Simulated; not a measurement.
## Run report: Si₂H₇Cl, geometry relaxation

System: Si₂H₇Cl.
Method: RHF/def2-SVP.

The input holds or restrains some coordinates. It belongs to a series of runs on one base structure; here: pulled along the bonds that form and break, towards end A. Figures and captions count atoms from 1; the log counts them from 0 in places.

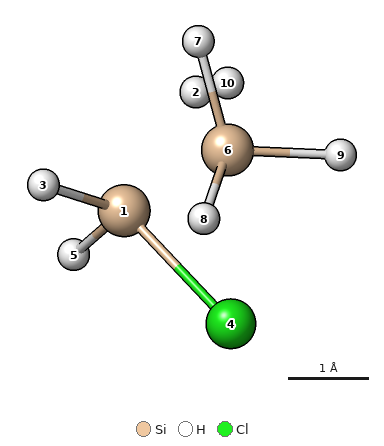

The starting structure (ball-and-stick view, seen at a tilt; atoms are numbered from 1 in the order of the input).

Input:
```yaml
crystal:
  periodic: [false, false, false]
  atoms:
    - { symbol: Si, position_ang: [0.0, 0.0, 0.0] }
    - { symbol: H, position_ang: [0.0, 0.0, 1.81] }
    - { symbol: H, position_ang: [1.3768, 0.0, -0.4862] }
    - { symbol: Cl, position_ang: [-1.0032, 1.7381, -0.7093] }
    - { symbol: H, position_ang: [-0.6877, -1.1914, -0.4862] }
    - { symbol: Si, position_ang: [0.9447, 2.1969, 0.7946] }
    - { symbol: H, position_ang: [2.0882, 1.9485, 1.6677] }
    - { symbol: H, position_ang: [1.3741, 2.9873, -0.3554] }
    - { symbol: H, position_ang: [-0.0801, 2.9297, 1.5325] }
    - { symbol: H, position_ang: [0.3734, 0.8683, 1.8966] }
basis:
  gaussian: { orbitals: def2-SVP }
hamiltonian:
  xc: hf
relax:
  f_tol: 0.15
  max_steps: 25
  restrain:
    - { distance: [0, 5], at: 3.42, k: 30.0 }
    - { distance: [9, 1], at: 1.86, k: 30.0 }
    - { distance: [0, 1], at: 1.46, k: 30.0 }
    - { distance: [9, 5], at: 1.46, k: 30.0 }
output:
  orbitals: {}
```

Launched with:
```bash
dft run input.yaml --threads 1 --pin off --max-ram 2048MiB --backend cpu --events-out ev --progress --plain --runs-dir out
```

Log:
```
The last accepted step is kept in [file] (removed where the run ends without a failure and the disk answers)
Engine: dft, aarch64-unknown-linux-gnu
Functional definition: HF
  exchange = exact_x
  correlation = 0
904 factors; integrals over basis functions are off by at most 4.4e-4 eV
mean field evaluation 1: about -28321.3951 eV, gradient 1.9e1 eV
mean field evaluation 2: about -28321.3968 eV, gradient 1.9e1 eV
mean field evaluation 4: about -28323.1473 eV, gradient 2.2e0 eV
mean field evaluation 8: about -28323.1806 eV, gradient 1.0e-2 eV
mean field -28323.18058320 eV, -1040.8576882913 hartree, gradient 1.1e-5 eV, S^2 0.000000; 0 other end points of the search recorded, 0 dependent functions left out
the calculation of the forces begins
reference -28323.18058320 eV, -1040.8576882913 hartree; 26, 26 occupied and 63, 63 virtual orbitals, 904 factors
relax step   1: F+E_penalty+E_count = -28323.18058320 eV  Δ(F+E_penalty+E_count) = +0.000e0 eV  max|allowed force component| = 3.451e0 eV/Å  E_restraint = 28.35834107 eV  max|allowed force component, restraints' pulls added| = 3.367e1 eV/Å  Δτ_max = 0.0000 Å  (34 SCF iters, accepted)
  distance Si 0 - Si 5 = 2.5200 Å
  distance H 9 - H 1 = 0.9491 Å
  distance Si 0 - H 1 = 1.8100 Å
  distance H 9 - Si 5 = 1.8182 Å
these checks for a lower state are left out or cut short: starts, cluster_reference, orbital_swaps, neighbouring_geometries, increment
904 factors; integrals over basis functions are off by at most 8.6e-4 eV
mean field evaluation 16: about -28325.3787 eV, gradient 2.0e-5 eV
mean field -28325.37871808 eV, -1040.9384682582 hartree, gradient 4.7e-5 eV, S^2 0.000000; 0 other end points of the search recorded, 0 dependent functions left out
[... from here on the field's lines of each further geometry are left out, up to the last ...]
relax step   2: F+E_penalty+E_count = -28325.37871808 eV  Δ(F+E_penalty+E_count) = -2.198e0 eV  max|allowed force component| = 3.439e0 eV/Å  E_restraint = 12.44055767 eV  max|allowed force component, restraints' pulls added| = 2.273e1 eV/Å  Δτ_max = 0.1950 Å  (27 SCF iters, accepted)
relax step   3: F+E_penalty+E_count = -28326.59670459 eV  Δ(F+E_penalty+E_count) = -1.218e0 eV  max|allowed force component| = 4.380e0 eV/Å  E_restraint = 3.08189167 eV  max|allowed force component, restraints' pulls added| = 8.035e0 eV/Å  Δτ_max = 0.1970 Å  (25 SCF iters, accepted)
relax step   4: F+E_penalty+E_count = -28328.25219788 eV  Δ(F+E_penalty+E_count) = -1.655e0 eV  max|allowed force component| = 3.568e0 eV/Å  E_restraint = 0.32915741 eV  max|allowed force component, restraints' pulls added| = 2.056e0 eV/Å  Δτ_max = 0.1934 Å  (23 SCF iters, accepted)
relax step   5: F+E_penalty+E_count = -28329.43998310 eV  Δ(F+E_penalty+E_count) = -1.188e0 eV  max|allowed force component| = 1.657e0 eV/Å  E_restraint = 0.04583884 eV  max|allowed force component, restraints' pulls added| = 1.215e0 eV/Å  Δτ_max = 0.1994 Å  (21 SCF iters, accepted)
relax step   6: F+E_penalty+E_count = -28330.07456344 eV  Δ(F+E_penalty+E_count) = -6.346e-1 eV  max|allowed force component| = 7.474e-1 eV/Å  E_restraint = 0.00666005 eV  max|allowed force component, restraints' pulls added| = 7.474e-1 eV/Å  Δτ_max = 0.1949 Å  (21 SCF iters, accepted)
relax step   7: F+E_penalty+E_count = -28330.33322667 eV  Δ(F+E_penalty+E_count) = -2.587e-1 eV  max|allowed force component| = 8.676e-1 eV/Å  E_restraint = 0.01381582 eV  max|allowed force component, restraints' pulls added| = 3.030e-1 eV/Å  Δτ_max = 0.1960 Å  (20 SCF iters, accepted)
relax step   8: F+E_penalty+E_count = -28330.38312461 eV  Δ(F+E_penalty+E_count) = -4.990e-2 eV  max|allowed force component| = 8.172e-1 eV/Å  E_restraint = 0.01573096 eV  max|allowed force component, restraints' pulls added| = 1.907e-1 eV/Å  Δτ_max = 0.2000 Å  (21 SCF iters, accepted)
the calculation of the forces begins
reference -28330.39203798 eV, -1041.1227043664 hartree; 26, 26 occupied and 63, 63 virtual orbitals, 904 factors
relax step   9: F+E_penalty+E_count = -28330.39203798 eV  Δ(F+E_penalty+E_count) = -8.913e-3 eV  max|allowed force component| = 7.433e-1 eV/Å  E_restraint = 0.01273210 eV  max|allowed force component, restraints' pulls added| = 7.321e-2 eV/Å  Δτ_max = 0.1033 Å  (20 SCF iters, accepted)
  distance Si 0 - Si 5 = 3.4432 Å
  distance H 9 - H 1 = 1.8768 Å
  distance Si 0 - H 1 = 1.4614 Å
  distance H 9 - Si 5 = 1.4652 Å
904 factors; integrals over basis functions are off by at most 8.2e-4 eV
mean field evaluation 64: about -28330.3918 eV, gradient 1.9e-1 eV
```

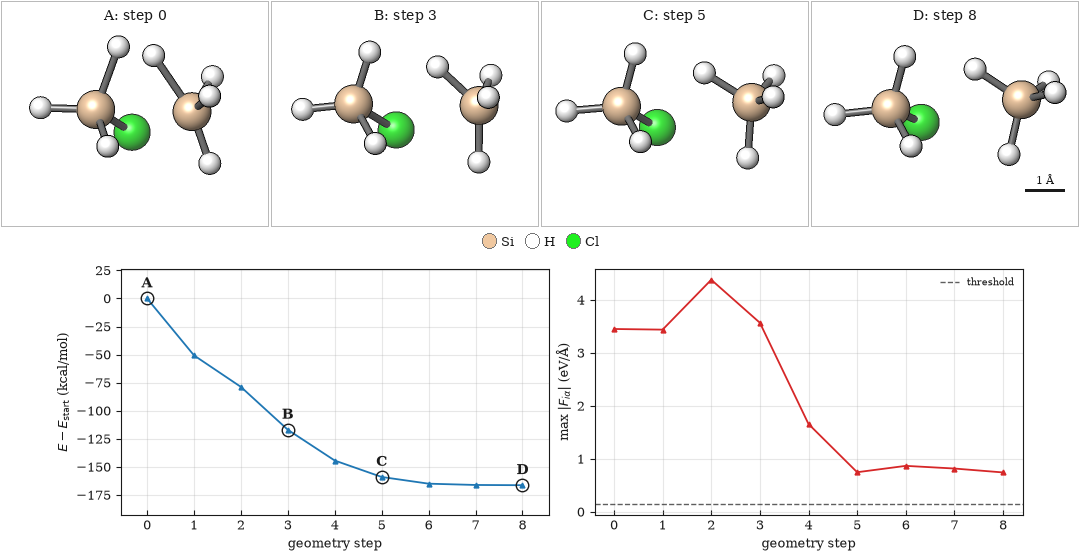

Frames of the restrained relaxation (ball-and-stick view, seen at a tilt) above the curves, on which the letters mark them (the first geometry is step 0 here and step 1 in the log).

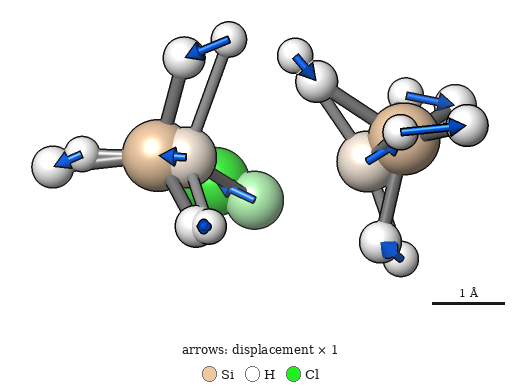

Start (faint) and end (solid) with the displacements as blue arrows, at true length (ball-and-stick view, seen at a tilt). The two geometries are laid on each other by the best rigid fit. The energy falls by 166.3 kcal/mol in 8 geometry steps. Largest force component: 3.5 eV/Å at the start, 0.74 eV/Å at the end. H7 moves most after the best rigid fit: 0.93 Å. Largest moves by element: H 0.93 Å, Si 0.63 Å, Cl 0.63 Å. Among the contacts that change: Si6–H10 1.818 → 1.465 Å, Si1–H2 1.810 → 1.461 Å, Si1–Cl4 2.128 → 2.079 Å, Si1–H5 1.459 → 1.477 Å. Among the angles that change: H8–Si6–H10 164.9° → 110.9°, H7–Si6–H10 76.1° → 108.4°, H9–Si6–H10 80.8° → 109.6°. (Atoms are counted from 1 in the order of the input.)

```
mean field -28330.39203798 eV, -1041.1227043664 hartree, gradient 2.8e-5 eV, S^2 0.000000; 1 other end points of the search recorded, 0 dependent functions left out
the calculation of the forces begins
reference -28330.39203798 eV, -1041.1227043664 hartree; 26, 26 occupied and 63, 63 virtual orbitals, 904 factors
Total energy: -28330.39203798 eV, -1041.1227043664 hartree
Atom 0 at    -0.221152    -0.310204    -0.122020 Å, force    -0.342068    -0.637804    -0.378146 eV/Å
Atom 1 at    -0.255333    -0.423488     1.334625 Å, force    -0.233797    -0.440627    -0.042923 eV/Å
Atom 2 at     1.150429    -0.070774    -0.591563 Å, force     0.020002     0.015973    -0.015864 eV/Å
Atom 3 at    -1.443755     1.271934    -0.692411 Å, force     0.016282     0.002565     0.008999 eV/Å
Atom 4 at    -0.759661    -1.521865    -0.772193 Å, force    -0.002279     0.008855     0.008461 eV/Å
Atom 5 at     1.173762     2.501807     1.293008 Å, force     0.358295     0.743303     0.271636 eV/Å
Atom 6 at     2.423986     2.729947     2.059642 Å, force    -0.005382     0.002735    -0.000691 eV/Å
Atom 7 at     1.489235     2.539398    -0.148215 Å, force     0.010538    -0.002104    -0.014463 eV/Å
Atom 8 at     0.199963     3.564026     1.628070 Å, force    -0.008805     0.003660    -0.007650 eV/Å
Atom 9 at     0.628726     1.196620     1.675355 Å, force     0.187213     0.303444     0.170641 eV/Å
Dipole moment:     0.178825    -0.271667     0.092837 e Å
```

Trajectory as extended XYZ (Å, eV, eV/Å), 9 frames, from step=1 to step=9:
```
10
Properties=species:S:1:pos:R:3:forces:R:3 step=1 energy=-28323.18058
Si    0.0000    0.0000    0.0000    0.3653   0.8860   2.7411
H     0.0000    0.0000    1.8100   -1.1491  -3.0304  -1.1586
H     1.3768    0.0000   -0.4862    0.3545  -0.5674   0.4622
Cl   -1.0032    1.7381   -0.7093   -2.2913  -1.5530  -1.2054
H    -0.6877   -1.1914   -0.4862   -0.8237  -0.1059  -0.3623
Si    0.9447    2.1969    0.7946    1.6685   1.9362   2.2551
H     2.0882    1.9485    1.6677    1.3280   0.7688   0.5759
H     1.3741    2.9873   -0.3554    0.3445  -0.1049  -0.3682
H    -0.0801    2.9297    1.5325   -0.0425   0.9505   0.5110
H     0.3734    0.8683    1.8966    0.2457   0.8201  -3.4509
10
Properties=species:S:1:pos:R:3:forces:R:3 step=2 energy=-28325.37872
Si   -0.0471   -0.1147    0.0320    0.3612   0.7243   3.4388
H    -0.0629   -0.1496    1.7233   -0.9778  -2.1538  -3.3461
H     1.3690   -0.0077   -0.4774   -0.5981   0.0008   0.5281
Cl   -1.0152    1.7132   -0.7119   -0.4621  -1.9186  -0.0069
H    -0.7054   -1.2104   -0.4963   -1.2447  -1.5473  -1.5162
Si    0.9988    2.3148    0.8864   -0.0227   0.1598   2.8358
H     2.1120    1.9564    1.6828    2.3089   1.0844   0.6929
H     1.3787    2.9888   -0.3580    0.1870  -0.5764  -0.3330
H    -0.0876    2.9471    1.5453   -0.3719   2.0191   0.6970
H     0.4459    1.0395    1.8381    0.8202   2.2076  -2.9904
10
Properties=species:S:1:pos:R:3:forces:R:3 step=3 energy=-28326.59670
Si   -0.1033   -0.2521    0.0703    2.6201   4.3801   2.0769
H    -0.1178   -0.2719    1.6109   -0.6099  -1.1047  -1.7871
H     1.3485   -0.0011   -0.4694   -1.3814  -0.6070   0.6861
Cl   -1.0026    1.6825   -0.6996   -0.3928  -2.2601   0.2156
H    -0.7280   -1.2497   -0.5322   -2.0741  -3.0817  -2.1331
Si    1.0361    2.4172    0.9891   -0.1074  -0.5155   0.3485
H     2.1521    1.9745    1.6931    2.9245   1.2092   1.1250
H     1.3777    2.9730   -0.3584    0.0573  -0.6692   0.3592
H    -0.0968    2.9865    1.5580   -0.9108   2.6618   1.0745
H     0.5202    1.2185    1.8024   -0.1255  -0.0129  -1.9655
10
Properties=species:S:1:pos:R:3:forces:R:3 step=4 energy=-28328.25220
Si   -0.1207   -0.3309    0.0413    1.3520   3.5684   0.1392
H    -0.1724   -0.3762    1.5079   -0.3906  -0.6689  -0.3179
H     1.2993   -0.0562   -0.4499   -0.8400  -0.6785   0.3768
Cl   -1.0433    1.5721   -0.6944   -0.2163  -1.8928   0.2599
H    -0.7892   -1.3424   -0.6053   -1.1147  -1.8462  -1.2162
Si    1.0875    2.5338    1.1013   -0.2512  -1.2902  -0.2032
H     2.2897    2.0997    1.7461    1.6947   1.4019   0.8391
H     1.3840    2.9426   -0.3213   -0.0615  -0.4593   0.6876
H    -0.0892    3.1532    1.6131   -0.1621   2.0560   0.7475
H     0.5403    1.2817    1.7255   -0.0104  -0.1904  -1.3128
10
Properties=species:S:1:pos:R:3:forces:R:3 step=5 energy=-28329.43998
Si   -0.1489   -0.3378   -0.0064    0.4443   1.6574  -0.1133
H    -0.2077   -0.4267    1.4548   -0.3644  -0.4966  -0.1426
H     1.2639   -0.1158   -0.4394   -0.3584  -0.4584   0.0826
Cl   -1.1004    1.4611   -0.6997   -0.2842  -1.0504   0.0728
H    -0.8200   -1.4126   -0.6561   -0.4097  -0.8767  -0.5755
Si    1.1115    2.5620    1.1670   -0.1785  -1.0367   0.0059
H     2.3913    2.2564    1.8160    0.5725   1.2146   0.4928
H     1.3842    2.9124   -0.2667   -0.0662  -0.3125   0.5237
H    -0.0365    3.3148    1.6681    0.4236   1.1649   0.4357
H     0.5489    1.2635    1.6267    0.2209   0.1944  -0.7822
10
Properties=species:S:1:pos:R:3:forces:R:3 step=6 energy=-28330.07456
Si   -0.1763   -0.3371   -0.0492    0.0576   0.0317  -0.1080
H    -0.2481   -0.4442    1.4112   -0.3318  -0.4000  -0.1037
H     1.2377   -0.1732   -0.4498   -0.1217  -0.2058  -0.0546
Cl   -1.1777    1.3685   -0.7199   -0.3509  -0.2360  -0.0987
H    -0.8279   -1.4702   -0.6960   -0.0540  -0.2954  -0.2163
Si    1.1278    2.5546    1.2130    0.1132  -0.0798   0.2879
H     2.4477    2.4265    1.8929   -0.1031   0.7474   0.1620
H     1.3804    2.8719   -0.2191   -0.0244  -0.2307   0.2560
H     0.0522    3.4441    1.7241    0.5619   0.3825   0.1771
H     0.5705    1.2366    1.5571    0.2532   0.2859  -0.3016
10
Properties=species:S:1:pos:R:3:forces:R:3 step=7 energy=-28330.33323
Si   -0.2006   -0.3409   -0.0840   -0.3354  -0.4729  -0.3719
H    -0.2932   -0.4346    1.3736   -0.2912  -0.3560  -0.0525
H     1.2128   -0.2111   -0.4840   -0.0728   0.0356  -0.0549
Cl   -1.2899    1.3099   -0.7675    0.0257  -0.2386   0.0556
H    -0.8074   -1.5230   -0.7254    0.0257  -0.0095  -0.0393
Si    1.1452    2.5341    1.2490    0.4676   0.8676   0.5339
H     2.4602    2.6064    1.9697   -0.3030   0.1558  -0.1166
H     1.3830    2.7987   -0.1874    0.0025  -0.1506   0.0735
H     0.1680    3.5315    1.7807    0.2744  -0.0959  -0.0587
H     0.6080    1.2064    1.5397    0.2066   0.2644   0.0309
10
Properties=species:S:1:pos:R:3:forces:R:3 step=8 energy=-28330.38313
Si   -0.2225   -0.3230   -0.1149   -0.1302  -0.5330  -0.3116
H    -0.3166   -0.3991    1.3414   -0.2509  -0.5098  -0.0244
H     1.1724   -0.0526   -0.5111   -0.0849  -0.1176  -0.0511
Cl   -1.4117    1.2550   -0.7421   -0.1192   0.0672  -0.0706
H    -0.7268   -1.5459   -0.7746    0.0341   0.0431   0.0235
Si    1.1700    2.5041    1.2809    0.3709   0.8172   0.3154
H     2.4601    2.6669    2.0033   -0.0501   0.0370  -0.0549
H     1.4103    2.6011   -0.1735    0.0328  -0.0179   0.0370
H     0.2306    3.5715    1.7074    0.0544  -0.0510  -0.0271
H     0.6203    1.1996    1.6476    0.1430   0.2647   0.1638
10
Properties=species:S:1:pos:R:3:forces:R:3 step=9 energy=-28330.39204
Si   -0.2212   -0.3102   -0.1220   -0.3421  -0.6378  -0.3781
H    -0.2553   -0.4235    1.3346   -0.2338  -0.4406  -0.0429
H     1.1504   -0.0708   -0.5916    0.0200   0.0160  -0.0159
Cl   -1.4438    1.2719   -0.6924    0.0163   0.0026   0.0090
H    -0.7597   -1.5219   -0.7722   -0.0023   0.0089   0.0085
Si    1.1738    2.5018    1.2930    0.3583   0.7433   0.2716
H     2.4240    2.7299    2.0596   -0.0054   0.0027  -0.0007
H     1.4892    2.5394   -0.1482    0.0105  -0.0021  -0.0145
H     0.2000    3.5640    1.6281   -0.0088   0.0037  -0.0076
H     0.6287    1.1966    1.6754    0.1872   0.3034   0.1706
```

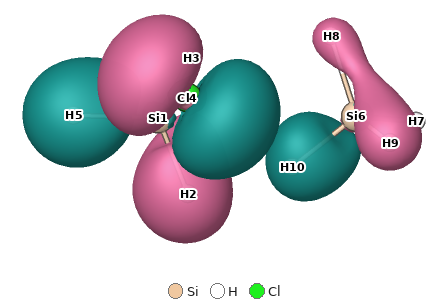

The HOMO at ±0.1 Å⁻³ᐟ² (teal and pink are the two phases), seen from the side. It lies mainly on Cl4 (45 %), Si1 (15 %), H5 (10 %) and H2 (10 %). Its energy is −12.18 eV.

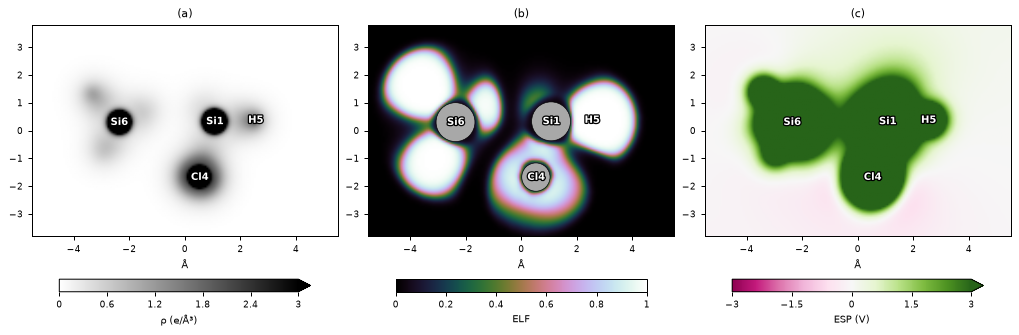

(a) total electron density; (b) electron localisation function; (c) molecular electrostatic potential on the plane of atoms Cl4, Si1 and H5. Grey discs, where drawn, cover atomic cores. The section cuts through Si, Cl and H sites. Si1···Si6 (3.44 Å): ρ at the midpoint is about 0.08 e/Å³, with its minimum of 0.07 e/Å³ about 1.5 Å from Si; the ELF is only about 0.05 between them. Si–Cl (2.08 Å): ρ is about 0.84 e/Å³ halfway; the ELF peaks at about 0.90 between the atoms, which marks a shared but strongly polarised pair.

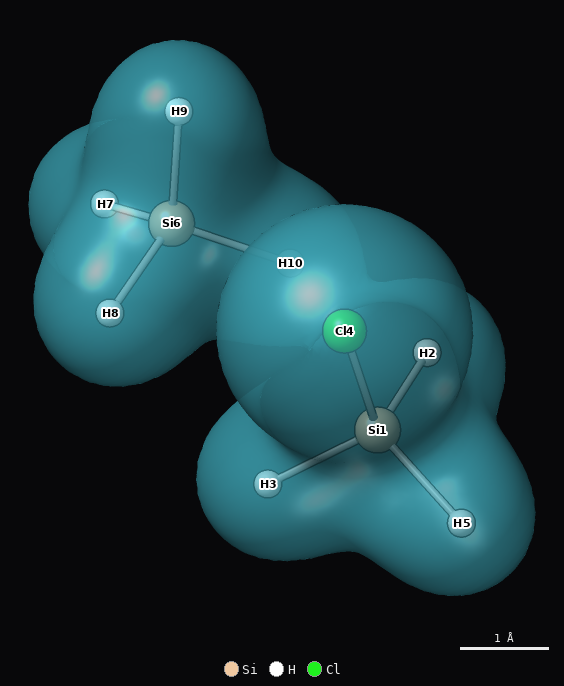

Isosurface of the total electron density at 0.1 e/Å³ (cyan), seen at an oblique angle. At this value the surface is in one piece. It is pinched off along the Si···Si (3.44 Å) contacts. On the grid the lowest density along these lines, outside the cores, is 0.07 e/Å³ (Si···Si, 3.44 Å), 0.59 e/Å³ (Si–Cl, 2.08 Å) and 0.83 e/Å³ (Si–H, 1.46 Å).

Summary:

```json
{"quantity": "outcome", "value": "converged under the restraints of the input"}
{"quantity": "total energy", "value": "−28330.3920 eV"}
{"quantity": "mean-field energy", "value": "−28330.3920 eV"}
{"quantity": "largest force (length of the vector) at the end, held atoms and coordinates included", "value": "0.869 eV/Å"}
{"quantity": "hardware", "value": "1 thread of Arm Neoverse V2, 24 GiB of memory available, shared host"}
{"quantity": "wall time", "value": "14 s"}
{"quantity": "peak memory", "value": "0.16 GiB"}
```
